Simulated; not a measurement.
# States layer by layer in tetragonal SnO monolayer

The density of states of tetragonal SnO monolayer, projected onto the atoms of each layer (PBE-D3(BJ), 12 × 12 k-points in the plane). Symbols along the top name the layers, the dashed line is the valence edge. The brightest or darkest 1 % of values share one colour.

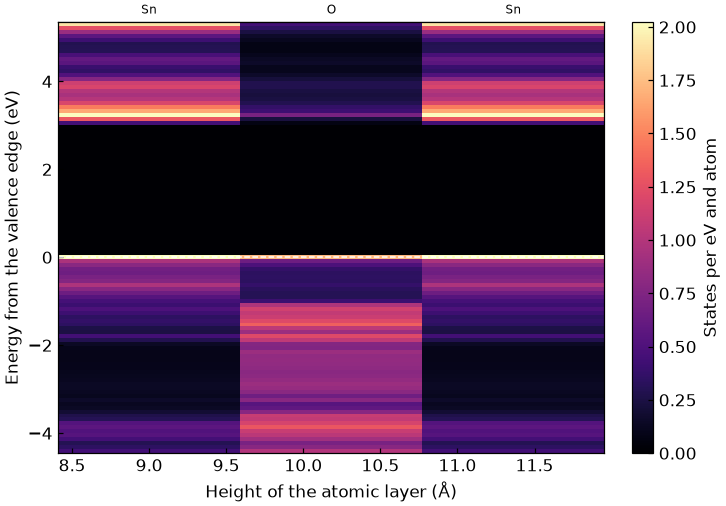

On this mesh of k-points the gap is 3.06 eV, and no layer has states in it. In the top 1 eV of the valence band the Sn layers at 9.0 and 11.4 Å have the most states per atom (0.84 per eV), in the lowest 1 eV of the conduction band the Sn layers at 9.0 and 11.4 Å (1.23). Only some of the empty bands were computed, so the map stops below the last of them and may lack states near its top. Spin–orbit coupling is left out. The sheet is a model: the run doesn't tell whether it can be made.

Run time: 41 s on 2 threads of Intel Xeon at 2.50GHz (Skylake/Cascade Lake), shared host (SCF, bands and DOS, PBE-D3(BJ), SnO, 4 atoms, k-mesh 12×12×1, cutoff 420 eV).
